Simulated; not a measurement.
## MoHS2: single-point calculation

System: MoHS2 (slab, 4 atoms in the cell).
Method: DFT PBE+D3(BJ), scalar-relativistic, plane waves, PAW, PAW set soft_1, spin-polarised.

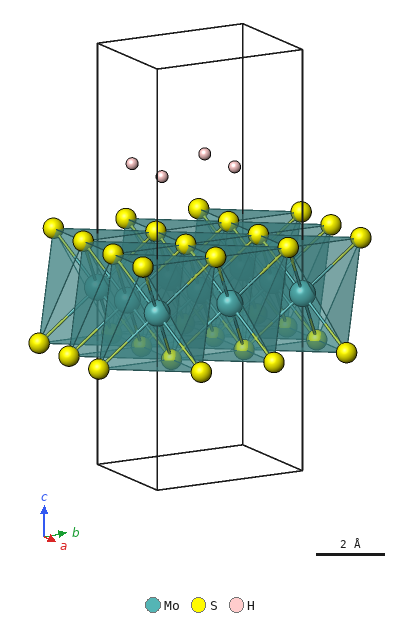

The input geometry (polyhedral view of the 2 × 2 repeat of the cell, with the vacuum cut short, seen slightly off an axis; polyhedra are completed across the faces of the cell).

Key numbers

```tsv
quantity	value
outcome	converged
electrons treated	27
free energy	−6776.6459 eV
work function, top face	5.25 eV
work function, bottom face	5.16 eV
Fermi energy	−0.002 eV
gap on the k-point mesh	none (metallic)
net moment of the cell	0.98 μB
integrated absolute moment	1.00 μB
work function (upper face)	5.25 eV
largest force (length of the vector)	0.077 eV/Å
hardware	1 thread of Arm Neoverse V1, 24 GiB of memory available, shared host
wall time	32 s
peak memory	0.45 GiB
```

Warnings of the run: the exchange-correlation potential is rough where the density is thin.

The input
```yaml
crystal:
  lattice:
    - [3.1348192647, 0.0, 0.0]
    - [-1.5674096324, 2.7148331195, 0.0]
    - [0.0, 0.0, 20.2189729337]
  atoms:
    - { symbol: Mo, position: [0.0, 0.0, 0.2774367662] }
    - { symbol: S, position: [0.3333333333, 0.6666666667, 0.3570395468] }
    - { symbol: S, position: [0.6666666667, 0.3333333333, 0.1978339856] }
    - { symbol: H, position: [0.8888888889, 0.1111111111, 0.4762345232], spin: 1.0 }
basis:
  ecutwfc: 420
kpoints:
  mp_grid: { grid: [9, 9, 1] }
hamiltonian:
  xc: pbe
  pseudopotentials: { kind: paw, paw: { folder: soft_1 } }
  dispersion: d3bj
scf:
  occupations: { method: gaussian, width: 0.1 }
output:
  forces: true
  eigenvalues: true
  populations: true
  write_density: true
  write_potential: true
  elf: true
  volumetric_format: npy
magnetization:
  spin_polarized: true
efield:
  axis: 3
  dipole_correction: true
  ramp_width: 0.04
```

Command:
```bash
dft run input.yaml --threads 1 --pin off --max-ram 3072MiB --backend cpu --events-out ev --progress --plain --runs-dir out
```

What the program printed
```
Engine: dft, aarch64-unknown-linux-gnu
Pseudopotentials: kind: paw
Pseudopotential: Mo, paw, valence charge 14, recommended cutoff 420 eV (normal), [file]
Pseudopotential: S, paw, valence charge 6, recommended cutoff 420 eV (normal), [file]
Pseudopotential: H, paw, valence charge 1, recommended cutoff 420 eV (normal), [file]
Functional definition: PBE
  parameter kappa = 0.804
  parameter beta = 0.06672455060314922
  exchange = pbe_x(kappa = kappa, mu = beta*pi^2/3)
  correlation = pbe_c(beta = beta)
Crystal: 4 atoms, lattice volume = 172.074 Å³
Basis set: ecut = 420 eV, 3331 PW (Γ), exchange–correlation on 48×48×288 points (8 copies of the dense FFT grid, shifted against one another)
Bands: 18, of which v1, the nominal top of the filled ones, is band 14 counted from 1 (13 counted from 0)
Symmetry: 2 space group operations
k-points: 25 of 81 (time reversal used)
Non-local potential: Mo, projectors of the file, l = 0: 3, l = 1: 2, l = 2: 2, l = 3: 1
Non-local potential: S, projectors of the file, l = 0: 2, l = 1: 2, l = 2: 1
Non-local potential: H, projectors of the file, l = 0: 2, l = 1: 1
PAW form: soft (Blöchl's): semilocal exchange-correlation on the pseudo side does not see the compensation charge
PAW one-centre angular grid: Mo, 590 points (default); XC on 64 Gauss nodes
PAW one-centre angular grid: S, 110 points (default); XC on 64 Gauss nodes
PAW one-centre angular grid: H, 110 points (default); XC on 64 Gauss nodes
Starting moments: Σ|m| = 1 μB on 1 of 4 sites
Initial wavefunctions: pseudopotential atomic-orbital guess
Functional: x = pbe(κ = 0.804, μ = 0.2195149727645171), c = pbe(β = 0.06672455060314922)
SCF iter   1: F=—  HF=-6778.156448 eV  |F-HF|=—  |Δ(HF+E_count)|=         —  Δρ=2.56e-2 (↑2.56e-2 ↓2.52e-2)  dr2=7.55e0  dr2_m=6.76e-3  M=0.933 μB ∫|m|=0.973 μB  β_m=1.00  ethr=3.10e-3  p=-0.000 e·Å  D=-8.94e-7 V/Å  ΔV_dip=0.00 eV  dr2_dipole=2.12e-3  V_vac-E_F(+/−)=5.51/5.51 eV  ⟨swp⟩=11.7  Hψ=7288  notcnv=0
efield: sawtooth ramp at fractional position 0.8170 (placed from the atoms, in the widest stretch of the axis that holds none; the zero of the levels goes with the place), width 0.0400; the density the first Hamiltonian is built on has a dipole p = -0.000 e·Å; the dipole correction subtracts the counter field D = -8.94e-7 V/Å, which shifts the + side's vacuum level by +0.00 eV against the − side's; the planar-averaged density in the ramp window peaks in size at 3.7e-6 e/Å³
preconditioner: auto → LDOS  [metal: Δε(μ)=0.064 eV  Ē_g=8.591 eV  σ=0.100 eV  W_gap=0.33  n_scr=12 (ndim 8)  ℏωp=12.3 eV  f_vac=0.575  D(μ)=1.68/eV (n_scr^D=8)]
spin=Collinear: LDOS preconditioning applied to the charge; magnetization (m = ρ↑ − ρ↓) channel mixes plain (no charge-response kernel on spin).
SCF iter   2: F=—  HF=-6777.171318 eV  |F-HF|=—  |Δ(HF+E_count)|=   9.85e-1  Δρ=1.64e-2 (↑1.64e-2 ↓1.62e-2)  dr2=3.21e0  dr2_m=2.77e-3  M=0.947 μB ∫|m|=0.983 μB  β_m=1.00  ethr=3.10e-3  p=-0.005 e·Å  D=-5.22e-3 V/Å  ΔV_dip=0.11 eV  dr2_dipole=9.62e-4  V_vac-E_F(+/−)=5.40/5.29 eV  ⟨swp⟩=2.9  Hψ=2056  notcnv=0  defer=14  κ⁻¹=1.0e0(r=1)
SCF iter   3: F=—  HF=-6776.646220 eV  |F-HF|=—  |Δ(HF+E_count)|=   5.25e-1  Δρ=5.44e-3 (↑5.44e-3 ↓5.34e-3)  dr2=1.13e-1  dr2_m=2.57e-4  M=0.968 μB ∫|m|=0.991 μB  β_m=1.00  ethr=3.10e-3  p=-0.007 e·Å  D=-7.64e-3 V/Å  ΔV_dip=0.15 eV  dr2_dipole=1.26e-4  V_vac-E_F(+/−)=5.20/5.05 eV  ⟨swp⟩=3.2  Hψ=1918  notcnv=0  defer=15  κ⁻¹=9.3e-3(r=2)
SCF iter   4: F=—  HF=-6776.646629 eV  |F-HF|=—  |Δ(HF+E_count)|=   4.09e-4  Δρ=2.99e-3 (↑2.94e-3 ↓2.99e-3)  dr2=6.34e-2  dr2_m=1.27e-4  M=0.978 μB ∫|m|=0.997 μB  β_m=1.00  ethr=4.18e-4  p=-0.006 e·Å  D=-6.03e-3 V/Å  ΔV_dip=0.12 eV  dr2_dipole=9.75e-6  V_vac-E_F(+/−)=5.32/5.20 eV  ⟨swp⟩=2.9  Hψ=2154  notcnv=0  defer=13  κ⁻¹=1.2e-3(r=3)
SCF iter   5: F=—  HF=-6776.645068 eV  |F-HF|=—  |Δ(HF+E_count)|=   1.56e-3  Δρ=1.17e-3 (↑1.17e-3 ↓1.16e-3)  dr2=1.34e-2  dr2_m=3.55e-6  M=0.974 μB ∫|m|=0.996 μB  β_m=1.00  ethr=2.35e-4  p=-0.004 e·Å  D=-4.69e-3 V/Å  ΔV_dip=0.09 eV  dr2_dipole=1.80e-5  V_vac-E_F(+/−)=5.24/5.15 eV  ⟨swp⟩=2.2  Hψ=1462  notcnv=0  defer=13  κ⁻¹=2.1e-4(r=4)
SCF iter   6: F=—  HF=-6776.645037 eV  |F-HF|=—  |Δ(HF+E_count)|=   3.19e-5  Δρ=2.33e-4 (↑2.17e-4 ↓2.33e-4)  dr2=2.60e-4  dr2_m=1.27e-6  M=0.976 μB ∫|m|=0.998 μB  β_m=1.20  ethr=4.95e-5  p=-0.004 e·Å  D=-4.44e-3 V/Å  ΔV_dip=0.09 eV  dr2_dipole=1.75e-7  V_vac-E_F(+/−)=5.25/5.16 eV  ⟨swp⟩=2.5  Hψ=1300  notcnv=0  defer=13
Mixer restart at iter 6: flushing history
spin-set hold released at iteration 6 (site moments contracting): the magnetisation degrees of freedom join the quasi-Newton model from the next iteration; the mixer history was flushed
SCF iter   7: F=—  HF=-6776.645368 eV  |F-HF|=—  |Δ(HF+E_count)|=   3.32e-4  Δρ=1.47e-4 (↑1.47e-4 ↓1.45e-4)  dr2=6.12e-5  dr2_m=5.49e-8  M=0.976 μB ∫|m|=0.998 μB  β_m=0.47  ethr=9.65e-7  p=-0.004 e·Å  D=-4.53e-3 V/Å  ΔV_dip=0.09 eV  dr2_dipole=1.05e-7  V_vac-E_F(+/−)=5.25/5.16 eV  ⟨swp⟩=2.2  Hψ=1408  notcnv=0  defer=13
density mixer auto → msr1: a metal under ldos (density of states about μ 0.80 of a free-electron gas's, 12 screened modes)
SCF iter   8: F=—  HF=-6776.645792 eV  |F-HF|=—  |Δ(HF+E_count)|=   4.24e-4  Δρ=5.61e-5 (↑5.61e-5 ↓5.44e-5)  dr2=8.65e-6  dr2_m=3.23e-7  M=0.976 μB ∫|m|=0.998 μB  β_m=0.59  ethr=2.27e-7  p=-0.004 e·Å  D=-4.41e-3 V/Å  ΔV_dip=0.09 eV  dr2_dipole=1.07e-8  V_vac-E_F(+/−)=5.25/5.16 eV  ⟨swp⟩=2.2  Hψ=1508  notcnv=0  defer=13
SCF iter   9: F=—  HF=-6776.645864 eV  |F-HF|=—  |Δ(HF+E_count)|=   7.14e-5  Δρ=1.26e-5 (↑1.26e-5 ↓1.25e-5)  dr2=2.54e-7  dr2_m=1.70e-7  M=0.976 μB ∫|m|=0.998 μB  β_m=0.64  ethr=3.20e-8  p=-0.004 e·Å  D=-4.46e-3 V/Å  ΔV_dip=0.09 eV  dr2_dipole=1.12e-8  V_vac-E_F(+/−)=5.25/5.16 eV  ⟨swp⟩=2.2  Hψ=1374  notcnv=0  defer=13
SCF iter  10: F=—  HF=-6776.645868 eV  |F-HF|=—  |Δ(HF+E_count)|=   4.73e-6  Δρ=5.47e-6 (↑5.33e-6 ↓5.47e-6)  dr2=1.04e-7  dr2_m=4.10e-8  M=0.976 μB ∫|m|=0.998 μB  β_m=0.75  ethr=3.70e-10  p=-0.004 e·Å  D=-4.50e-3 V/Å  ΔV_dip=0.09 eV  dr2_dipole=2.11e-8  V_vac-E_F(+/−)=5.25/5.16 eV  ⟨swp⟩=16.0  Hψ=8395  notcnv=0
SCF iter  11: F=—  HF=-6776.645869 eV  |F-HF|=—  |Δ(HF+E_count)|=   1.02e-6  Δρ=2.00e-6 (↑2.00e-6 ↓1.85e-6)  dr2=1.09e-8  dr2_m=4.58e-9  M=0.976 μB ∫|m|=0.998 μB  β_m=0.88  ethr=3.70e-10  p=-0.004 e·Å  D=-4.58e-3 V/Å  ΔV_dip=0.09 eV  dr2_dipole=4.69e-10  V_vac-E_F(+/−)=5.25/5.16 eV  ⟨swp⟩=13.5  Hψ=7876  notcnv=0
SCF iter  12: F=-6776.645869 eV  HF=-6776.645869 eV  |F-HF|=7.08e-10  |Δ(HF+E_count)|=   8.14e-8  Δρ=5.64e-7 (↑5.64e-7 ↓4.52e-7)  dr2=2.21e-9  dr2_m=2.03e-10  M=0.976 μB ∫|m|=0.998 μB  ethr=4.03e-11  p=-0.004 e·Å  D=-4.60e-3 V/Å  ΔV_dip=0.09 eV  dr2_dipole=6.16e-10  V_vac-E_F(+/−)=5.25/5.16 eV  ⟨swp⟩=12.1  Hψ=7331  notcnv=0
SCF 1 converged in 12 iterations: F = -6776.645869 eV  dr2 = 2.21e-9
  greatest PAW one-centre occupation: 0.999 electrons in one spin orbital (limit 2), on the Mo atom at site 0 (counted from 0), in its partial waves of l = 0
```

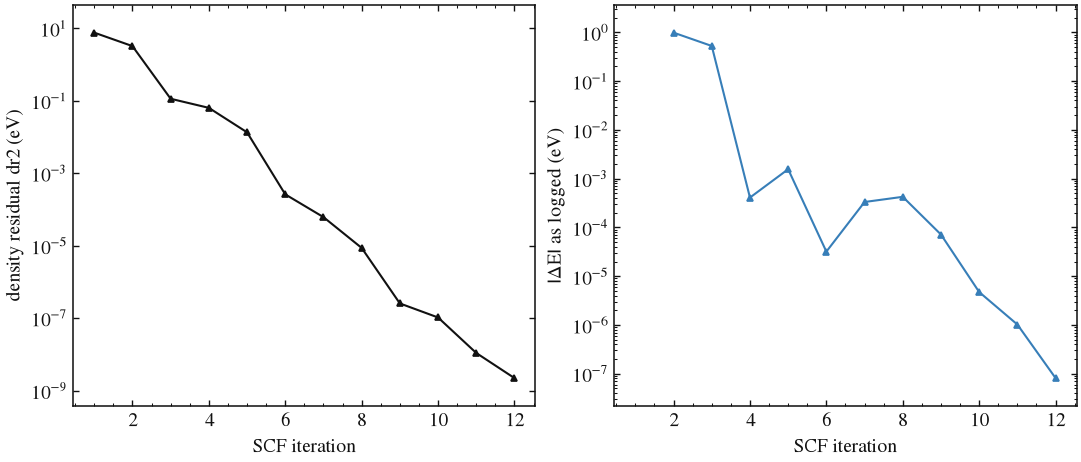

Convergence of the self-consistent field: density residual dr2 and size of the energy change against the SCF iteration. The residual falls at every step.

```
WARN: The output density's exchange-correlation potential varies sharply where the density is thin. Do not read a vacuum level from v_tot or v_xc, or from such a field of the output density. On a cell that repeats whose density bears no net charge and no dipole along the vacuum's axis use v_es (v_loc + v_h of the components); under efield.dipole_correction with no amplitude use v_es + v_field, which holds any external_charges[].barrier, or the levels of the report's work_function block, which leave it out; under a non-zero efield.amplitude the vacuum is tilted and has no level; on a cell that repeats and bears such a dipole with no correction it is tilted too, and efield.dipole_correction with no amplitude gives each side of its ramp a level where efield: is served; in a cell that repeats whose density bears a net charge (total_charge, or a fill off its count) it is curved and has none; of a slab under crystal.periodic whose density bears no net charge use v_es, which has a level on each side, short of where the two are joined; of another it falls or rises all the way out and has none; of a slab beside external_charges read slab_vacuum_level instead, which it has where they leave it neutral. The grid or the basis barely resolves most such structure, and the values can differ between equally converged runs; as a rule a tighter scf.convergence.dr2_threshold does not remove it. Where the density itself ripples (under the LDA too) a higher basis.ecutwfc lessens it. The files hold the spikes' plane waves up to the density's cutoff. Files: v_tot_of_output_density and the like, and their columns of v_z.tsv (output.write_potential); v_xc_of_output_density and the like, and their columns of v_comp_z.tsv (output.write_potential_components). Measured: with its Gaussian average of σ = 0.25 Å subtracted twice, the exchange-correlation potential is over 0.1 eV at 78 of the grid points where the equally averaged density (valence and model cores) is under 1e-3 e/Å³, and 0.247 eV at the most among them, at an averaged density of 1.1e-8 e/Å³. The input density's (outcome.potential() and, of a run that writes arrays, v_tot and v_xc) is over 0.1 eV, so measured, at 62 points of its own thin density, 0.171 eV at the most. See output.write_potential in the manual, Limitations
SCF converged after 12 iterations
Magnetization: 0.9763 μB (13.9881 up, 13.0119 down)
Absolute magnetization: 0.9983 μB (∫|ρ↑−ρ↓|, with the PAW one-centre terms)
Spin contamination: 0.0372 ħ² per cell (⟨S²⟩ above its minimum at these occupations)
Per-site moments (μB) at R_I (Å): [(0.018523439555999915, 0.9990801059115373), (0.020475086093592637, 0.9990801059115373), (-0.003546384483189172, 0.9990801059115377), (0.8283460556257026, 1.1923936338846142)]
Free energy (F): -6776.645869 eV
Harris-Foulkes:  -6776.645869 eV  (|F-HF|=7.08e-10)
Internal energy: -6776.641583 eV  (E = F + TS)
E sigma→0 (E₀):  -6776.643726 eV
Entropy (-TS):   -0.004286 eV (-1.072 meV/atom)
Fermi energy:    -0.001699 eV
Dipole field:    D = -0.004637 V/Å  (p = -0.004410 e·Å, saw-weighted, corrected)
Work function:   Φ+ = 5.2545 eV   Φ− = 5.1607 eV
Levels:          The Fermi level and band energies are counted from a zero that moves with the ramp; work functions are not
--- Per-component energies (eV) ---
  E_band       = -444.612887
  E_kinetic    = 645.469524
  E_local      = -16655.940584  (includes V_loc(G=0)·N_el)
  E_nonlocal   = 217.748147
  E_hartree    = 7961.314710
  E_xc         = -361.815238
  E_vxc        = -395.172782  (∫ρ·V_xc dr)
  E_paw        = -4429.157049  (= ΣΔE_a)
  E_vpaw       = -179.216716  (= ΣTr[D̂ρ^β])
  E_aug_tail   = -0.000673  (compensation charges beyond the density's cutoff)
  E_efield     = 0.000010  (sawtooth field / dipole correction)
  E_vefield    = -0.132218  (∫n·V_field dr)
  E_ewald      = 5846.787985
  E_disp       = -1.048416  (pairwise vdW)
  E_smearing   = -0.004286  (= −TS)
  E_closure    = 0.000000  (closes the sum)
  Σ components = -6776.645869   (vs F -6776.645869, Δ=0.00e0)
--- Forces (eV/Å), atoms counted from 1 ---
  atom   1  Mo     0.00000753    -0.00000435     0.04863703
  atom   2  S      0.00197648    -0.00114112     0.00612771
  atom   3  S     -0.00226863     0.00130979     0.02190707
  atom   4  H      0.00028211    -0.00016287    -0.07667710
  max |Σ_I F_I| component: 5.28e-6 eV/Å
--- Band table (eV; the first three rows and the last of 50) ---
  k-point 0 ↑: bands = ["-61.6958", "-35.7721", "-35.6307", "-35.6299", "-14.9174", "-13.8061", "-6.5174", "-4.0352", "-3.6361", "-3.6347", "-2.3910", "-0.8040", "-0.7815", "-0.7804", "0.0132", "0.0147", "3.2884", "3.2912"]
  k-point 1 ↑: bands = ["-61.6905", "-35.7621", "-35.6810", "-35.6421", "-14.7173", "-13.7319", "-6.2614", "-4.5350", "-3.5300", "-3.4752", "-2.1871", "-1.7561", "-1.3306", "-0.8574", "0.2971", "0.5132", "2.7595", "3.2058"]
  k-point 2 ↑: bands = ["-61.6771", "-35.8082", "-35.7364", "-35.6714", "-14.1719", "-13.5261", "-5.6813", "-5.1080", "-3.8099", "-3.4321", "-3.0374", "-1.9951", "-1.7563", "-1.2410", "0.5867", "0.9026", "2.6037", "3.2021"]
  k-point 24 ↓: bands = ["-61.6369", "-36.0231", "-35.7108", "-35.6714", "-13.2832", "-12.5818", "-6.8217", "-5.4503", "-4.6814", "-3.8474", "-2.9171", "-2.1227", "-1.4380", "1.3344", "1.7846", "3.3398", "3.4503", "4.5597"]
--- Löwdin populations: 4 sites ---
  site symbol       q [e]    m [muB]
     0     Mo     13.6914     0.0268
     1      S      6.0468     0.0065
     2      S      6.0563    -0.0046
     3      H      1.0073     0.9431
  spilling = 0.007340 (of n_electrons = 27.000000)
```

File populations.tsv
```
# site	symbol	l	j	q_up	q_dn
# orbitals = lowdin
# n_electrons = 27.000000
# spilling = 0.007340
0	Mo	0_4S	-	0.977713	0.977631
0	Mo	0_5S	-	0.271565	0.269142
0	Mo	1_4P	-	2.997943	2.997799
0	Mo	2_4D	-	2.611906	2.587746
1	S	0_3S	-	0.891568	0.879676
1	S	1_3P	-	2.135076	2.140485
2	S	0_3S	-	0.885374	0.884982
2	S	1_3P	-	2.140487	2.145479
3	H	0_1S	-	0.975188	0.032065
```

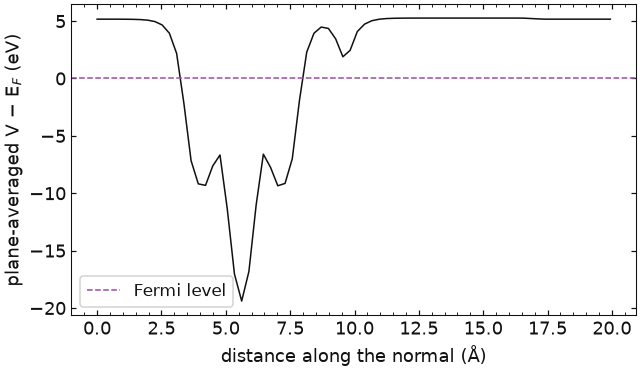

Plane average of the electrostatic potential energy of an electron across the cell, from the Fermi level. The vacuum level lies 5.25 eV above the Fermi level on the upper side and 5.16 eV on the lower.

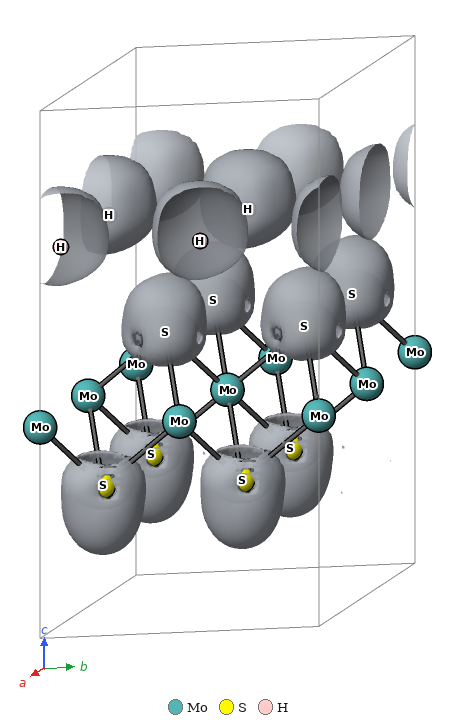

Isosurface of the electron localisation function at 0.8 (grey), seen slightly off an axis. Core shells and regions of very low density are left out. Sticks mark near contacts. Counts are for one cell; the picture repeats the cell along the surface. Profiles from the grid: Mo–S (2.42 Å): the ELF is about 0.40 at the midpoint. In a PAW calculation such maps are meaningful between the atoms, not at the nuclei.

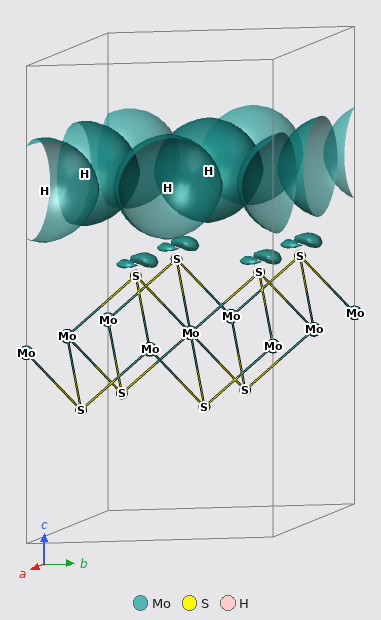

Isosurfaces of the spin density (up minus down) at +0.015 (teal) and −0.015 e/Å³ (pink), seen slightly off an axis. Sticks mark near contacts. The spin density sits on H: +0.8 μB in one cell of 4 atoms: a single local moment. The cell of the calculation (4 atoms) carries 1.0 μB net. Only one sign reaches the isovalue.

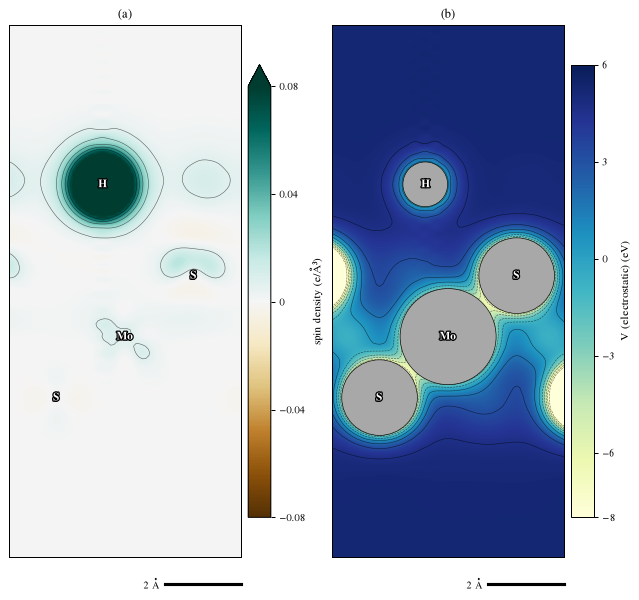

(a) spin density; (b) electrostatic potential energy of an electron on the (110) plane of the calculation cell, a cut from vacuum to vacuum. Grey discs, where drawn, cover atomic cores. Atoms in the plane: Mo, S and H. The spin density sits on H: +0.8 μB in one cell of 4 atoms: a single local moment. The cell of the calculation (4 atoms) carries 1.0 μB net.
